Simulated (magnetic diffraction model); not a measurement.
# What magnetic order adds to the neutron pattern of LaCe₄Ti₂Ru₁₀Si₈

A calculated neutron powder pattern of LaCe₄Ti₂Ru₁₀Si₈ in the tetragonal space group I4/mmm, a = 4.228 Å and c = 49.250 Å, at a wavelength of 2.41 Å. The crystal is hypothetical, and its magnetic structure is assumed: sine-modulated order with propagation vector (0, 0, ⅓), moments of up to 1.4 μ_B on Ce along a; form factor of Ce³⁺. A magnetic line at 0.93° (0 0 ⅓) lies below the plotted angles. The upper panel has the moments disordered and leaves out their diffuse scattering. Nuclear lines that are cut at the top are stronger than shown.

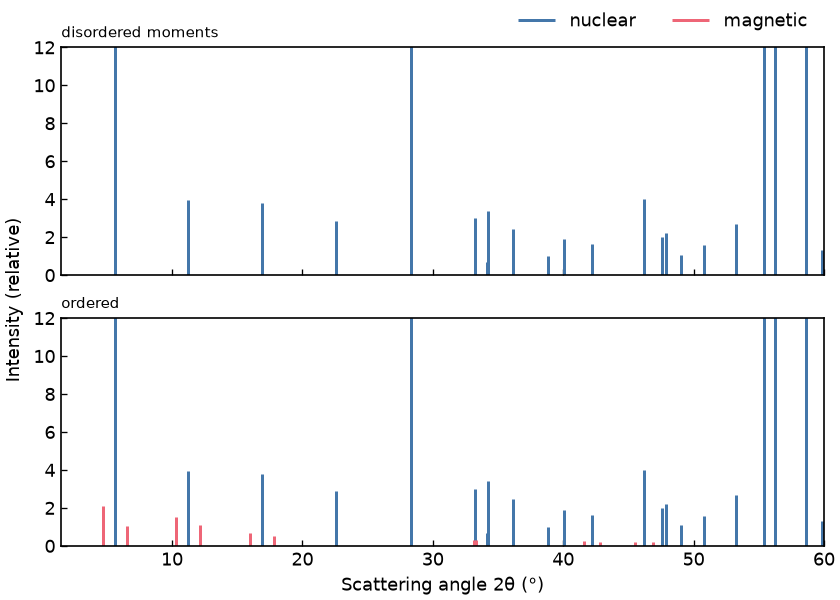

**Which lines in this range appear only when the moments order?** 0 0 5/3 at 4.7°, 0 0 7/3 at 6.5°, 0 0 11/3 at 10.3° and 0 0 13/3 at 12.2°, and 8 others that are weaker or lie close to nuclear lines.

**What do their positions say of the magnetic unit cell?** Their indices aren't whole numbers, so the magnetic cell is larger than the crystal's. Each is a point of the crystal's reciprocal lattice plus or minus (0, 0, ⅓).
